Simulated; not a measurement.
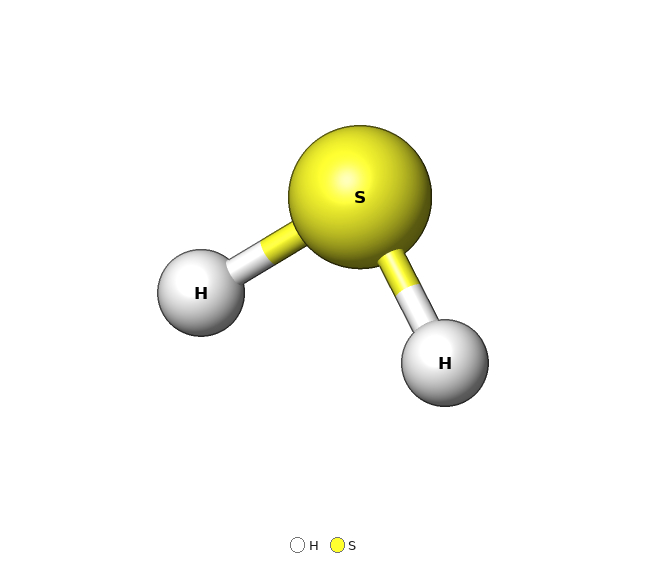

Computed geometry: PBE0-D4/def2-TZVP optimisation. Method: RKS PBE0-D4/def2-TZVPP.

Q: What is the HOMO energy (Kohn–Sham orbital)?

A: −7.49 eV.

Q: Give the LUMO energy (Kohn–Sham orbital) at this level.

A: 0.60 eV.

Time and hardware: the PBE0-D4/def2-TZVPP run behind this (3 atoms in its input) took 0.25 s on 2 threads (processor not recorded). The program was a development build.
